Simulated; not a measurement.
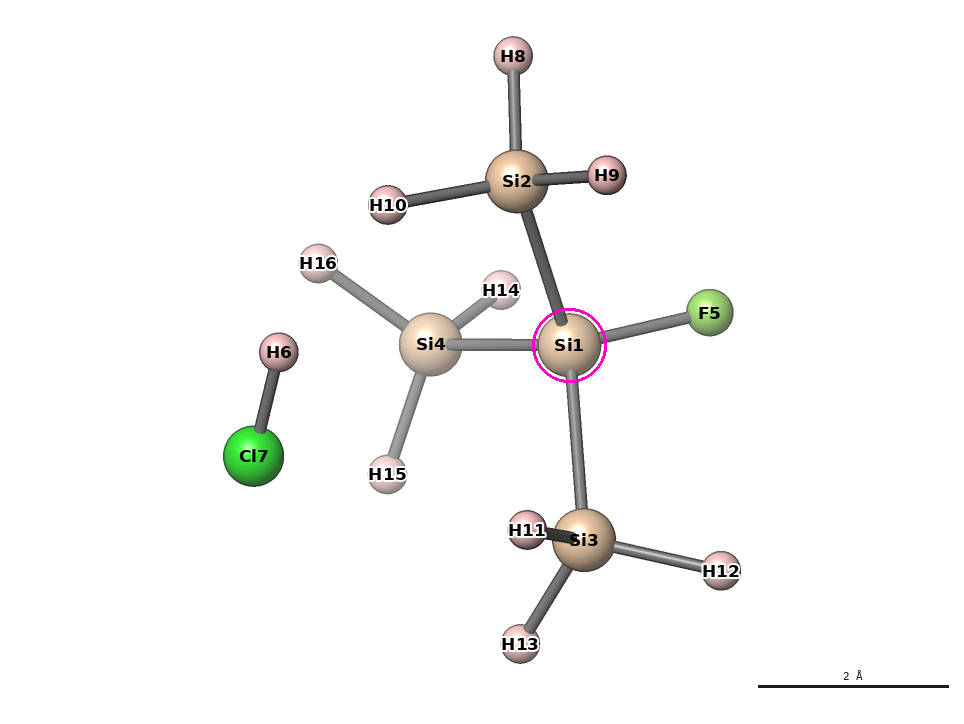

Orthographic view. Distant atoms are faded towards the background colour. Computed geometry: PBE0-D4/def2-TZVP optimisation.

Question: Which atoms are bonded to the circled atom?

Answer: The circled atom is Si1; it is bonded to Si2, Si3, Si4, F5.

Question: Of Si1 and Si4, which is nearer the viewer?

Answer: Si1; the bond to Si4 points away from the viewer, so it looks shorter than its 2.36 Å.

Question: Which atom is farthest from the viewer?

Answer: H14, 3.4 Å behind the mean position.

The PBE0-D4/def2-TZVP run behind this (16 atoms in its input) took 33 s on one NVIDIA H100 GPU, with 4 threads of AMD EPYC 7R13. The host and GPU were shared, so the time is rough. The program was a development build.
